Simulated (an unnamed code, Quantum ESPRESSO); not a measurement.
# 1T-TiSe2, layer by layer, part 4 of 9

Wanted: polarisability and band edges of 1T-TiSe2, layer by layer.

Quantum ESPRESSO 7.5; plane-wave DFT, PBE, GBRV ultrasoft pseudopotentials; geometry by the unnamed code with PAW datasets.

So far. Step 6 (Electrostatic potential, 1 layer): The slope in the vacuum is 0.100 eV/Å for an applied 0.10 V/Å, as it should be. Step 7 (Bands along a path, 1 layer: no field): By band count these two levels touch or overlap: there is no gap, and they are no band edges.

**9. Geometry from the unnamed code, 2 layers**

Level of this step: plane-wave DFT, PBE-D3(BJ), unnamed-code PAW (unnamed code).

System of this step: 1T-TiSe2, 2 layers, AA stacking. The cell holds 6 atoms: 4 Se and 2 Ti. Cell: a = 3.540 Å, b = 3.540 Å, c = 27.110 Å, α = 90.0°, β = 90.0°, γ = 120.0°. It derives from TiSe2. Vacuum lies along c.

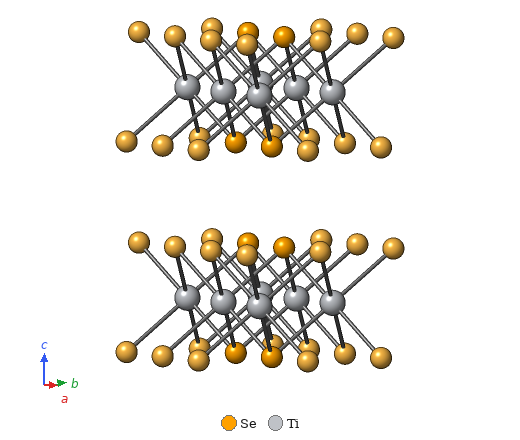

The cell of this step (selenium orange, titanium light grey). 2×1×1 cells are drawn. Some periodic images of atoms are drawn too.

File input.yaml:

```yaml
crystal:
  lattice:
    - [3.54, 0.0, 0.0]
    - [-1.77, 3.0657299294, 0.0]
    - [0.0, 0.0, 27.1098751824]
  atoms:
    - { symbol: Se, position: [0.6666666667, 0.3333333333, 0.3135388836] }
    - { symbol: Ti, position: [0.0, 0.0, 0.3763377266] }
    - { symbol: Se, position: [0.3333333333, 0.6666666667, 0.4391365696] }
    - { symbol: Se, position: [0.6666666667, 0.3333333333, 0.5608634304] }
    - { symbol: Ti, position: [0.0, 0.0, 0.6236622734] }
    - { symbol: Se, position: [0.3333333333, 0.6666666667, 0.6864611164] }
kpoints:
  mp_grid: { grid: [12, 12, 1] }
hamiltonian:
  xc: pbe
  dispersion: d3bj
scf:
  occupations: { method: fermi_dirac, width: 0.05 }
  convergence: { dr2_threshold: 1.0e-08 }
efield:
  axis: 3
  dipole_correction: true
  ramp_position: 0.97
  ramp_width: 0.04
relax:
  f_tol: 0.01
  cell: { fix: [c, alpha, beta] }
output:
  write_potential: true
  write_density: true
  volumetric_format: npy
```

On the command line:

```sh
$ dft run input.yaml --threads 8 --pin off --max-ram 16384MiB --backend cpu --events-out ev --progress --plain --runs-dir out
```

Numbers of over 12 decimals in the logs are rounded to 6 here.

Log:

```text
[...]
Crystal: 6 atoms, lattice volume = 294.215 Å³
Basis set: ecut = 420 eV, 5689 PW (Γ), exchange–correlation on 48×48×384 points (8 copies of the dense FFT grid, shifted against one another)
Bands: 53, of which v1, the nominal top of the filled ones, is band 44 counted from 1 (43 counted from 0)
Symmetry: 6 space group operations
k-points: 19 of 144 (time reversal used)
[...]
SCF iter   1: F=—  HF=-26883.946164 eV  |F-HF|=—  |Δ(HF+E_count)|=         —  Δρ=1.13e-3  dr2=1.95e-2  ethr=1.77e-3  p=0.000 e·Å  D=1.04e-4 V/Å  ΔV_dip=-0.00 eV  dr2_dipole=3.35e-6  V_vac-E_F(+/−)=5.44/5.44 eV  ⟨swp⟩=7.2  Hψ=3766  notcnv=0
[...]
SCF iter   9: F=-26883.947153 eV  HF=-26883.947153 eV  |F-HF|=4.82e-9  |Δ(HF+E_count)|=   3.41e-8  Δρ=4.01e-7  dr2=5.76e-10  ethr=1.14e-11  p=-0.000 e·Å  D=-1.96e-7 V/Å  ΔV_dip=0.00 eV  dr2_dipole=4.22e-16  V_vac-E_F(+/−)=5.36/5.36 eV  ⟨swp⟩=8.4  Hψ=5549  notcnv=0
SCF 1 converged in 9 iterations: F = -26883.947153 eV  dr2 = 5.76e-10
[...]
relax step   1: F+E_penalty+E_count = -26883.94715330 eV  Δ(F+E_penalty+E_count) = +0.000e0 eV  max|allowed force component| = 1.484e0 eV/Å  Δτ_max = 0.0000 Å  P = -4.085 GPa  Ω = 294.215 Å³  fix = [c, alpha, beta]  reactions: c -5.893 GPa  (9 SCF iters, accepted)
Crystal: 6 atoms, lattice volume = 286.607 Å³
Basis set: ecut = 420 eV, 5557 PW (Γ), exchange–correlation on 48×48×384 points (8 copies of the dense FFT grid, shifted against one another)
[...]
SCF iter   9: F=-26884.418912 eV  HF=-26884.418912 eV  |F-HF|=9.34e-9  |Δ(HF+E_count)|=   5.98e-8  Δρ=7.77e-7  dr2=1.96e-9  ethr=1.14e-11  p=0.000 e·Å  D=3.60e-6 V/Å  ΔV_dip=-0.00 eV  dr2_dipole=6.26e-15  V_vac-E_F(+/−)=5.32/5.32 eV  ⟨swp⟩=9.1  Hψ=6064  notcnv=0
SCF 2 converged in 9 iterations: F = -26884.418912 eV  dr2 = 1.96e-9
relax step   2: F+E_penalty+E_count = -26884.41891163 eV  Δ(F+E_penalty+E_count) = -4.718e-1 eV  max|allowed force component| = 5.427e-1 eV/Å  Δτ_max = 0.1948 Å  P = +0.670 GPa  Ω = 286.607 Å³  energy of the carried Pulay correction = +2.284e-4 eV  fix = [c, alpha, beta]  reactions: c +1.040 GPa  (9 SCF iters, accepted)
Crystal: 6 atoms, lattice volume = 284.256 Å³
Basis set: ecut = 420 eV, 5521 PW (Γ), exchange–correlation on 48×48×384 points (8 copies of the dense FFT grid, shifted against one another)
[...]
SCF iter   9: F=-26884.509066 eV  HF=-26884.509066 eV  |F-HF|=4.04e-9  |Δ(HF+E_count)|=   4.01e-8  Δρ=5.38e-7  dr2=7.34e-10  ethr=1.14e-11  p=0.000 e·Å  D=8.97e-8 V/Å  ΔV_dip=-0.00 eV  dr2_dipole=1.57e-14  V_vac-E_F(+/−)=5.31/5.31 eV  ⟨swp⟩=8.3  Hψ=5696  notcnv=0
SCF 3 converged in 9 iterations: F = -26884.509066 eV  dr2 = 7.34e-10
[...]
relax step   3: F+E_penalty+E_count = -26884.50906623 eV  Δ(F+E_penalty+E_count) = -9.015e-2 eV  max|allowed force component| = 8.116e-2 eV/Å  Δτ_max = 0.1921 Å  P = -0.388 GPa  Ω = 284.256 Å³  energy of the carried Pulay correction = +3.002e-4 eV  fix = [c, alpha, beta]  reactions: c -0.687 GPa  (9 SCF iters, accepted)
[...]
relax step   4: F+E_penalty+E_count = -26884.55005221 eV  Δ(F+E_penalty+E_count) = -4.099e-2 eV  max|allowed force component| = 1.190e-1 eV/Å  Δτ_max = 0.1986 Å  P = -0.121 GPa  Ω = 281.914 Å³  energy of the carried Pulay correction = +3.723e-4 eV  fix = [c, alpha, beta]  reactions: c -0.431 GPa  (9 SCF iters, accepted)
[...]
relax step   5: F+E_penalty+E_count = -26884.55363647 eV  Δ(F+E_penalty+E_count) = -3.584e-3 eV  max|allowed force component| = 5.392e-2 eV/Å  Δτ_max = 0.0757 Å  P = +0.023 GPa  Ω = 283.795 Å³  energy of the carried Pulay correction = +3.143e-4 eV  fix = [c, alpha, beta]  reactions: c +0.025 GPa  (8 SCF iters, accepted)
[...]
relax step   6: F+E_penalty+E_count = -26884.55461339 eV  Δ(F+E_penalty+E_count) = -9.769e-4 eV  max|allowed force component| = 8.935e-3 eV/Å  Δτ_max = 0.0241 Å  P = +0.003 GPa  Ω = 284.079 Å³  energy of the carried Pulay correction = +3.056e-4 eV  fix = [c, alpha, beta]  reactions: c +0.002 GPa  (7 SCF iters, accepted)
[...]
SCF iter   3: F=-26884.554219 eV  HF=-26884.554219 eV  |F-HF|=5.15e-9  |Δ(HF+E_count)|=   8.54e-8  Δρ=1.48e-6  dr2=8.82e-9  ethr=1.14e-11  p=0.000 e·Å  D=2.29e-6 V/Å  ΔV_dip=-0.00 eV  dr2_dipole=5.10e-15  V_vac-E_F(+/−)=5.34/5.34 eV  ⟨swp⟩=10.6  Hψ=7198  notcnv=0
SCF 7 converged in 3 iterations: F = -26884.554219 eV  dr2 = 8.82e-9
relax step   7: F+E_penalty+E_count = -26884.55421923 eV  Δ(F+E_penalty+E_count) = +3.942e-4 eV  max|allowed force component| = 8.942e-3 eV/Å  Δτ_max = 0.0000 Å  P = +0.005 GPa  Ω = 284.079 Å³  fix = [c, alpha, beta]  reactions: c +0.004 GPa  stress off target by 5.92e-3 GPa on what of the cell is left free  SCF on the basis re-selected at this cell (its energy is not comparable with the rows above)  (3 SCF iters)
[...]
SCF converged after 3 iterations
Free energy (F): -26884.554219 eV
[...]
Internal energy: -26884.540227 eV  (E = F + TS)
E sigma→0 (E₀):  -26884.547223 eV
Entropy (-TS):   -0.013993 eV (-2.332 meV/atom)
Fermi energy:    1.500113 eV
Dipole field:    D = 0.000002 V/Å  (p = 0.000003 e·Å, saw-weighted, corrected)
Work function:   Φ+ = 5.3402 eV   Φ− = 5.3402 eV
[...]
--- Forces (eV/Å), atoms counted from 1 ---
  atom   1  Se     0.00000000    -0.00000000     0.00253038
  atom   2  Ti     0.00000000     0.00000000    -0.00894203
  atom   3  Se     0.00000000     0.00000000     0.00481045
  atom   4  Se     0.00000000    -0.00000000    -0.00481151
  atom   5  Ti    -0.00000000    -0.00000000     0.00894184
  atom   6  Se    -0.00000000     0.00000000    -0.00252859
  max |Σ_I F_I| component: 5.45e-7 eV/Å
--- Stress (GPa, compression-positive) ---
        0.005921       0.000000       0.000000
        0.000000       0.005921      -0.000000
        0.000000      -0.000000       0.003657
  P = ⅓ Tr σ = 0.0052 GPa (0.052 kbar)
--- Band table (eV; the first three rows and the last of 19) ---
  k-point 0: bands = [... 40 lower, 2.0181, 2.0181, 2.0479, 2.0479, 2.0589, 2.0589, 2.1620, 2.1620, ... 5 higher]
  k-point 1: bands = [... 40 lower, 1.1329, 1.2399, 1.4709, 1.5734, 2.1222, 2.2078, 2.5462, 2.5958, ... 5 higher]
  k-point 2: bands = [... 40 lower, 0.2060, 0.9639, 0.9715, 1.0994, 1.9924, 2.0939, 2.8284, 2.8892, ... 5 higher]
  k-point 18: bands = [... 40 lower, -0.9518, -0.9518, -0.6839, -0.6839, 2.8074, 2.8115, 2.9167, 2.9167, ... 5 higher]
--- Relaxed structure (6 steps of the walk, 6 accepted, 1 SCFs on fresh bases) ---
[...]
cell:  # Å, volume = 284.0791 Å³
    - [3.478488, 0, 0]
    - [-1.739244, 3.012459, 0]
    - [0, 0, 27.1098751824]
  atoms:
    - { symbol: Se, position: [0.666667, 0.333333, 0.332859] }
    - { symbol: Ti, position: [0, 0, 0.390870] }
    - { symbol: Se, position: [0.333333, 0.666667, 0.448131] }
    - { symbol: Se, position: [0.666667, 0.333333, 0.551869] }
    - { symbol: Ti, position: [0, 0, 0.609130] }
    - { symbol: Se, position: [0.333333, 0.666667, 0.667141] }
```

It took 27 s on 8 threads of Arm Neoverse V1, shared host; peak memory 1 GiB; 3.4 min of CPU time.

Relaxation path:

```
step  energy less that of the first step (eV)  largest force component (eV/Å)  pressure (GPa)  volume (Å³)
   1                                   0.0000                          1.4836           -4.08       294.21
   2                                  -0.4718                          0.5427            0.67       286.61
   3                                  -0.5619                          0.0812           -0.39       284.26
   4                                  -0.6029                          0.1190           -0.12       281.91
   5                                  -0.6065                          0.0539            0.02       283.79
   6                                  -0.6075                          0.0089            0.00       284.08
  7*                                  -0.6071                          0.0089            0.01       284.08
```

Relaxation steps marked * repeat the geometry before them on a plane-wave basis chosen anew for their cell, so energy and pressure can jump there.

Forces are held to the 6 operations that the run works with; a distortion that breaks them can't arise in this run.

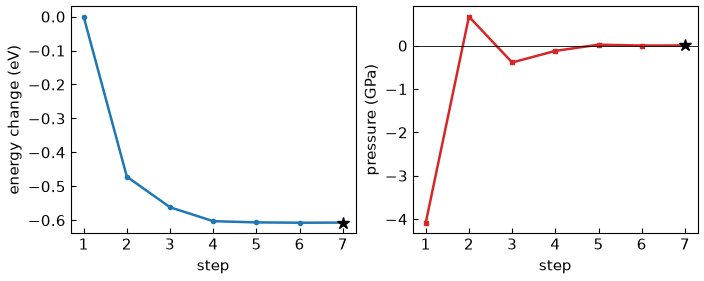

Energy and pressure along the relaxation. Stars mark steps on a basis chosen anew.

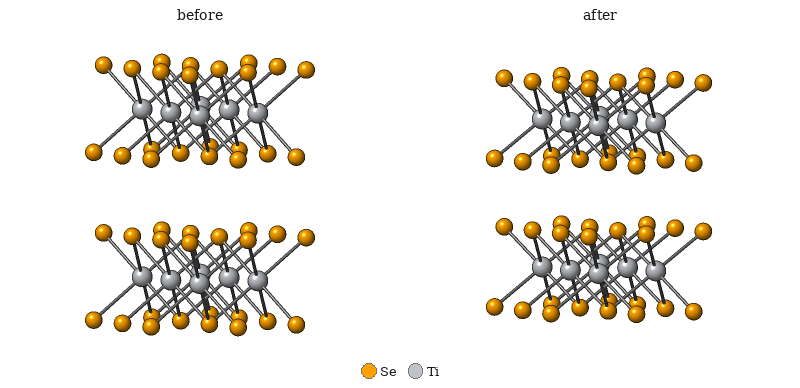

Before and after, at one scale.

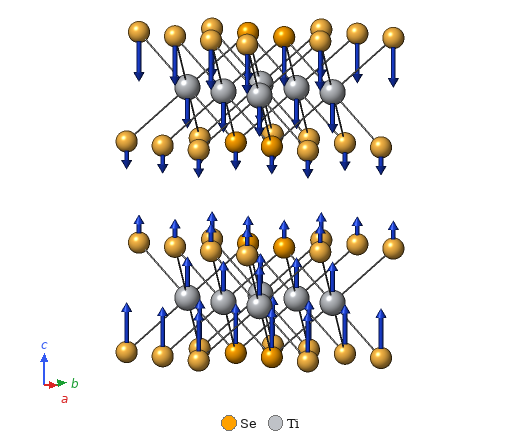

Displacements in the relaxation, exaggerated, measured against the changing cell; the longest in the cell stands for 0.52 Å. 2×1×1 cells are drawn. Some periodic images of atoms are drawn too.

| cell as run | before | after | change |
| --- | --- | --- | --- |
| a (Å) | 3.540 | 3.478 | -1.7 % |
| b (Å) | 3.540 | 3.478 | -1.7 % |

The atoms that moved most (Å, along periodic axes as changes of fractional coordinates times the final cell, across vacuum about the mean position):

```
atom     dx     dy      dz  length
 Se1  0.000  0.000   0.524   0.524
 Se6  0.000  0.000  -0.524   0.524
 Ti5  0.000  0.000  -0.394   0.394
 Ti2  0.000  0.000   0.394   0.394
 Se3  0.000  0.000   0.244   0.244
 Se4  0.000  0.000  -0.244   0.244
```

Final coordinates:

```cif
data_structure
_symmetry_space_group_name_H-M 'P 1'
_symmetry_Int_Tables_number 1
_cell_length_a 3.4785
_cell_length_b 3.4785
_cell_length_c 27.1099
_cell_angle_alpha 90.000
_cell_angle_beta 90.000
_cell_angle_gamma 120.000
_cell_volume 284.08
loop_
_atom_site_label
_atom_site_type_symbol
_atom_site_fract_x
_atom_site_fract_y
_atom_site_fract_z
_atom_site_occupancy
Se1 Se 0.66667 0.33333 0.33286 1
Ti2 Ti 0.00000 0.00000 0.39087 1
Se3 Se 0.33333 0.66667 0.44813 1
Se4 Se 0.66667 0.33333 0.55187 1
Ti5 Ti 0.00000 0.00000 0.60913 1
Se6 Se 0.33333 0.66667 0.66714 1
```

This step gave:

| Property | Result |
| --- | --- |
| free energy | -26884.5542 eV |
| energy at zero smearing | -26884.5472 eV |
| smearing term TS | 0.01399 eV |
| Fermi energy | 1.500 eV |
| work function of the upper face | 5.340 eV |
| work function of the lower face | 5.340 eV |
| dipole along the normal | 3.47e-6 e·Å |

**10. SCF with pw.x, 2 layers: no field**

Level of this step: plane-wave DFT, PBE, GBRV ultrasoft pseudopotentials (Quantum ESPRESSO 7.5).

File n2.f0.in:

```
&control
  prefix = 'n2.f0'
  outdir = './out'
  pseudo_dir = './pseudo'
  calculation = 'scf'
  tprnfor = .true.
  tefield = .true.
  dipfield = .true.
/
&system
  ibrav = 0
  nat = 6
  ntyp = 2
  ecutwfc = 40
  ecutrho = 200
  occupations = 'smearing'
  smearing = 'fd'
  degauss = 0.004
  edir = 3
  emaxpos = 0.97
  eopreg = 0.04
  eamp = 0.0
  nbnd = 28
/
&electrons
  conv_thr = 1e-09
  mixing_beta = 0.4
  electron_maxstep = 120
  mixing_mode = 'plain'
/
ATOMIC_SPECIES
  Se  78.9710  se_pbe_v1.uspp.F.UPF
  Ti  47.8670  ti_pbe_v1.4.uspp.F.UPF
CELL_PARAMETERS angstrom
  3.47848840768677 0.00000000000000 0.00000000000000
  -1.73924420384338 3.01245932782642 0.00000000000000
  0.00000000000000 0.00000000000000 27.10987518240000
ATOMIC_POSITIONS crystal
  Se  0.666666666667 0.333333333333 0.332858666604
  Ti  -0.000000000000 -0.000000000000 0.390870119613
  Se  0.333333333333 0.666666666667 0.448131398184
  Se  0.666666666667 0.333333333333 0.551868602418
  Ti  0.000000000000 0.000000000000 0.609129879069
  Se  0.333333333333 0.666666666667 0.667141334112
K_POINTS automatic
  12 12 1 0 0 0
```

On the command line:

```sh
$ OMP_NUM_THREADS=1 mpirun -n 8 pw.x -nk 8 -in n2.f0.in > n2.f0.out
```

Log:

```text
[banner, memory and clock lines left out]
Program PWSCF v.7.5 starts
[...]
number of electrons       =        48.00
     number of Kohn-Sham states=           28
     kinetic-energy cutoff     =      40.0000  Ry
     charge density cutoff     =     200.0000  Ry
[...]
number of k points=    74  Fermi-Dirac smearing, width (Ry)=  0.0040
[...]
Dense  grid:    91617 G-vectors     FFT dimensions: (  30,  30, 240)
[...]
negative rho (up, down):  6.826E-03 0.000E+00
[...]
Starting wfcs are   36 randomized atomic wfcs
[...]
negative rho (up, down):  6.395E-03 0.000E+00
[...]
estimated scf accuracy    <       0.57831612 Ry
[...]
negative rho (up, down):  6.465E-03 0.000E+00
[...]
estimated scf accuracy    <       0.75715873 Ry
[...]
negative rho (up, down):  6.363E-03 0.000E+00
[...]
estimated scf accuracy    <       0.03275617 Ry
[...]
negative rho (up, down):  6.376E-03 0.000E+00
[...]
estimated scf accuracy    <       0.15470099 Ry
[...]
negative rho (up, down):  6.406E-03 0.000E+00
[...]
estimated scf accuracy    <       0.14744951 Ry
[...]
negative rho (up, down):  6.273E-03 0.000E+00
[...]
estimated scf accuracy    <       0.01570419 Ry
[...]
negative rho (up, down):  6.243E-03 0.000E+00
[...]
estimated scf accuracy    <       0.01677818 Ry
[...]
negative rho (up, down):  6.251E-03 0.000E+00
[...]
estimated scf accuracy    <       0.00285334 Ry
[...]
negative rho (up, down):  6.252E-03 0.000E+00
[...]
estimated scf accuracy    <       0.00100504 Ry
[...]
negative rho (up, down):  6.238E-03 0.000E+00
[...]
estimated scf accuracy    <       0.00058084 Ry
[...]
negative rho (up, down):  6.241E-03 0.000E+00
[...]
estimated scf accuracy    <       0.00009484 Ry
[...]
negative rho (up, down):  6.244E-03 0.000E+00
[...]
estimated scf accuracy    <       0.00001080 Ry
[...]
negative rho (up, down):  6.244E-03 0.000E+00
[...]
estimated scf accuracy    <       0.00000496 Ry
[...]
negative rho (up, down):  6.244E-03 0.000E+00
[...]
estimated scf accuracy    <       0.00000069 Ry
[...]
negative rho (up, down):  6.244E-03 0.000E+00
[...]
estimated scf accuracy    <       0.00000080 Ry
[...]
negative rho (up, down):  6.245E-03 0.000E+00
[...]
estimated scf accuracy    <       0.00000046 Ry
[...]
negative rho (up, down):  6.245E-03 0.000E+00
[...]
estimated scf accuracy    <       0.00000010 Ry
[...]
negative rho (up, down):  6.245E-03 0.000E+00
[...]
estimated scf accuracy    <          3.3E-09 Ry
[...]
negative rho (up, down):  6.245E-03 0.000E+00
[...]
estimated scf accuracy    <          8.2E-09 Ry
[...]
negative rho (up, down):  6.245E-03 0.000E+00
[...]
Total length         49.1810 bohr
[...]
estimated scf accuracy    <          1.6E-09 Ry
[...]
negative rho (up, down):  6.245E-03 0.000E+00
[...]
Computed dipole along edir(3) :
        Dipole               -0.0000 Ry au,         -0.0000 Debye
        Dipole field         -0.0000 Ry au,
        Potential amp.        0.0000 Ry
        Total length         49.1810 bohr
[...]
the Fermi energy is     0.6932 ev
!    total energy              =    -413.40018607 Ry
     estimated scf accuracy    <          2.2E-11 Ry
     smearing contrib. (-TS)   =      -0.00120041 Ry
     internal energy E=F+TS    =    -413.39898566 Ry
[...]
one-electron contribution =   -2447.54787662 Ry
     hartree contribution      =    1227.74410157 Ry
     xc contribution           =    -155.00270455 Ry
     ewald contribution        =     961.40749394 Ry
     electric field correction =       0.00000000 Ry
     convergence has been achieved in  21 iterations
     negative rho (up, down):  6.245E-03 0.000E+00
[...]
Total force =     0.008268     Total SCF correction =     0.000017
[...]
```

Read from the output:

| Item | Value |
| --- | --- |
| free energy | -5624.5961 eV |
| energy at zero smearing | -5624.5879 eV |
| Fermi energy | 0.6932 eV |
| dipole along the normal | 0 e·Å |
| valence top, on the run's zero | 1.243 eV |
| conduction bottom, on the run's zero | 0.5759 eV |

By band count these two levels touch or overlap: there is no gap, and they are no band edges.

**11. Electrostatic potential, 2 layers**

File n2.f0.pot.in:

```
&inputpp
  prefix = 'n2.f0'
  outdir = './out'
  filplot = 'n2.f0.pot.dat'
  plot_num = 11
/
```

On the command line:

```sh
$ OMP_NUM_THREADS=1 mpirun -n 8 pp.x -in n2.f0.pot.in > n2.f0.pot.out
```

Read from the output:

- work function of the upper face: 5.345 eV
- slope of the potential above: 3.05e-5 eV/Å
- upper vacuum line continued to the top atoms, over the Fermi level: 5.345 eV
- work function of the lower face: 5.345 eV
- slope of the potential below: -2.19e-5 eV/Å
- lower vacuum line continued to the bottom atoms, over the Fermi level: 5.345 eV

[end of part 4 of 9]

[Logs are printed without paths, hosts, clocks, repeated set-up lines and the standing remarks that a program may print on its own settings, such as how far it seeks lower states.]

[Hosts, paths, dates, database ids (printed as entryN), source tags and the programs' standing remarks are cut or masked in the printed files.]

[Maps of the electrostatic potential energy from the unnamed code leave out the sawtooth potential of an applied field or a dipole correction, so their vacuum need not be flat; planar profiles and work functions include it.]
